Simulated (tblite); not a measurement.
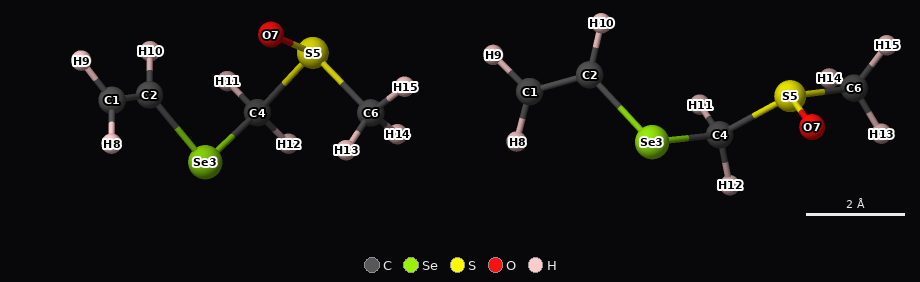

Two geometries of C₄H₈OSSe (charge +1, multiplicity 2), drawn at one scale. One is the start of a relaxation, the other its converged end. Style: ball-and-stick. Shown at a tilt.

Theory: GFN2-xTB geometry optimisation, gas phase in tblite 0.8.0. 

Question: Which geometry has the lower energy?

Answer: The left one is the relaxed one. The largest move after the best rigid fit is that of O7, 2.77 Å. By element the largest moves are O 2.77 Å, H 2.23 Å, Se 1.50 Å, C 1.36 Å, S 1.35 Å. Among the contacts that change: C4–S5 1.782 → 1.946 Å, S5–O7 1.524 → 1.452 Å, C6–H14 1.134 → 1.084 Å, S5–C6 1.787 → 1.826 Å. Bond angles that change, for instance: C4–S5–C6 112.3° → 97.9°, C4–S5–O7 112.4° → 102.4°, C2–Se3–C4 107.6° → 98.1°. Groups turn about C4–S5 by about 95°, C2–Se3 by about 85°, Se3–C4 by about 30°. The energy falls by 118.4 kJ/mol in 195 geometry steps. Cost: 2.2 s on 1 thread of Arm Neoverse N1 (shared host).
